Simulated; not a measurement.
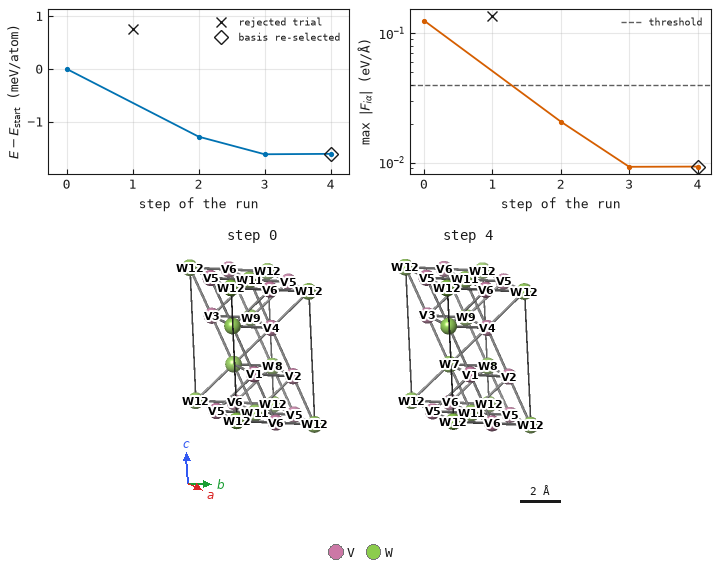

First and last geometry of a relaxation of solid VW (a generated structure, set up in P-1) (coarse preliminary run), with the history of the run. Style: ball-and-stick. Shown: the cell of the calculation, reduced to other axes, slightly off an axis. Lengths and directions refer to the drawn axes.

Case: elements placed on the bcc lattice with unlike neighbours, relaxed further on a centred mesh.

All numbers below come from DFT PBE, scalar-relativistic, plane waves, PAW. Set-up: plane-wave cutoff 420 eV; k-point mesh 4 × 4 × 3; occupations gaussian; smearing width 0.1 eV; no spin polarisation; cell and atoms relaxed; force threshold 0.04 eV/Å; at most 25 steps.

Read the history and describe the run.

It converged. The largest moves relative to the cell, 0.008 Å, are those of W atoms. By element the largest moves are W 0.008 Å, V 0.005 Å. The drawn cell changes as follows: a 5.281 → 5.299 Å (+0.3 %), b 5.452 → 5.399 Å (−1.0 %), c 6.706 → 6.730 Å (+0.4 %), α 97.9° → 97.8°, β 96.5° → 97.2°, γ 110.1° → 109.6°; the volume changes by −0.2 %. Among the contacts that change: V–V 2.732 → 2.701 Å, W–W 2.728 → 2.698 Å, V–W 2.724 → 2.696 Å, V–W 2.661 → 2.683 Å. The space group stays P-1 (No. 2). The energy falls by 1.6 meV per atom in 2 accepted moves (4 points after the start). Largest force component: 0.13 eV/Å at the start, 0.0093 eV/Å at the end. Pressure: −0.29 GPa at the start and 0.03 GPa at the end. The line search rejected the trial step at point 1 of the run. The SCF was repeated once at an unchanged geometry on a basis and grid sized afresh for the cell, which shifted the energy by less than 0.05 meV per atom at most.

Cost: the PBE cell relaxation behind this (12 atoms in its input) took 36 s on 4 threads of Intel Xeon 6975P-C (Granite Rapids), with a peak memory of 0.92 GiB. The command was `dft run input.yaml --threads 4 --pin off --max-ram 9216MiB --backend cpu --events-out ev --progress --plain --runs-dir out`. The host was shared, so the time is rough. The program was a development build.
